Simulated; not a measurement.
# ZnC2: a trial structure relaxed

Aim: relax ZnC2 from this start, marcasite type (Pnnm, No. 58), and see where it ends.

Computed with an electronic-structure code (DFT PBE, scalar-relativistic, plane waves, PAW, unless a step's input says otherwise).

3 further runs of the same task are left out: 3 set aside as unsound or not needed.

## (1) The structure to begin with

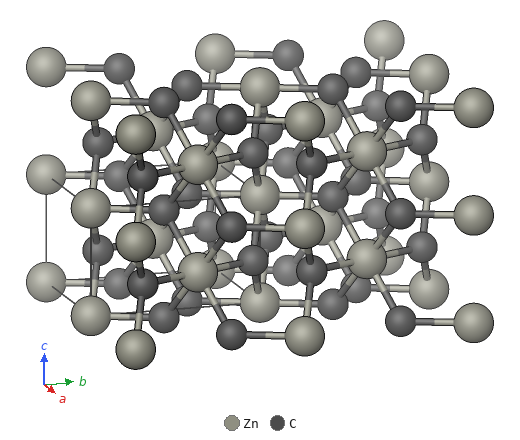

The starting structure, seen slightly off an axis (zinc grey, carbon dark grey). 2×2×2 cells are drawn. Atoms on the faces are drawn again on the opposite ones.

Structure file:

```
CELL_PARAMETERS angstrom
3.85656 0.00000 0.00000
0.00000 4.70690 0.00000
0.00000 0.00000 2.93837
ATOMIC_POSITIONS crystal
Zn 0.00000 0.00000 0.00000
Zn 0.50000 0.50000 0.50000
C 0.20040 0.37870 0.00000
C 0.79960 0.62130 0.00000
C 0.70040 0.12130 0.50000
C 0.29960 0.87870 0.50000
```

This is candidate A: marcasite type (Pnnm, No. 58).

## (2) Probe: one point at the start (candidate A)

input.yaml

```yaml
crystal:
  lattice:
    - [3.8565607228, 0.0, 0.0]
    - [0.0, 4.7069026002, 0.0]
    - [0.0, 0.0, 2.9383650344]
  atoms:
    - { symbol: Zn, position: [0.0, 0.0, 0.0] }
    - { symbol: Zn, position: [0.5, 0.5, 0.5] }
    - { symbol: C, position: [0.2004, 0.3787, 0.0] }
    - { symbol: C, position: [0.7996, 0.6213, 0.0] }
    - { symbol: C, position: [0.7004, 0.1213, 0.5] }
    - { symbol: C, position: [0.2996, 0.8787, 0.5] }
basis:
  ecutwfc: 420
kpoints:
  mp_grid: { grid: [6, 4, 6] }
hamiltonian:
  xc: pbe
scf:
  occupations: { method: gaussian, width: 0.1 }
  lower_state_search: "off"
output:
  forces: true
  stress: true
  eigenvalues: true
```

On the command line:

```bash
$ dft run input.yaml --threads 1 --pin off --max-ram 2560MiB --backend cpu --events-out ev --progress --plain --runs-dir out
```

Output, cut to the lines that bear on the results:

```text
Warning: RAYON_NUM_THREADS=1 ignored (pool sized by the plan → 1); use --threads N
[...]
Pseudopotentials: kind: paw
Pseudopotential: Zn, paw, valence charge 12, recommended cutoff 420 eV (normal), Zn.paw
Pseudopotential: C, paw, valence charge 4, recommended cutoff 420 eV (normal), C.paw
Functional definition: PBE
[...]
Crystal: 6 atoms, lattice volume = 53.339 Å³
Basis set: ecut = 420 eV, 1031 PW (Γ), exchange–correlation on 54×64×40 points (8 copies of the dense FFT grid, shifted against one another)
Bands: 26, of which v1, the nominal top of the filled ones, is band 20 counted from 1 (19 counted from 0)
Symmetry: 8 space group operations
Space group: Pnnm (ITA 58), of the structure as read, at distance tolerance 3.8e-5 Å
[...]
SCF converged after 7 iterations
Free energy (F): -7626.671546 eV
[...]
E sigma→0 (E₀):  -7626.663043 eV
Entropy (-TS):   -0.017004 eV (-2.834 meV/atom)
Fermi energy:    11.100366 eV
[...]
--- Forces (eV/Å), atoms counted from 1 ---
  atom   1  Zn     0.00000000     0.00000000    -0.00000000
  atom   2  Zn     0.00000000     0.00000000    -0.00000000
  atom   3  C     -3.80201226     2.11271858    -0.00000000
  atom   4  C      3.80201226    -2.11271858     0.00000000
  atom   5  C     -3.80201226    -2.11271858     0.00000000
  atom   6  C      3.80201226     2.11271858    -0.00000000
[...]
--- Stress (GPa, compression-positive) ---
        0.933796      -0.000000      -0.000000
       -0.000000      23.520598      -0.000000
       -0.000000      -0.000000      40.736683
  P = ⅓ Tr σ = 21.7304 GPa (217.304 kbar)
--- Band table (eV; the first three rows and the last of 48) ---
[... band rows left out ...]
[...]
```

Wall time 4.4 s (1 thread of Arm Neoverse V1, shared host); peak memory 0.33 GiB.

Read-out: pressure 21.7 GPa, largest force 4.35 eV/Å, gap on this mesh none (metal). Stress or forces are large, so a loose relaxation on a coarse mesh comes first.

(Continued in part 2 of 3.)
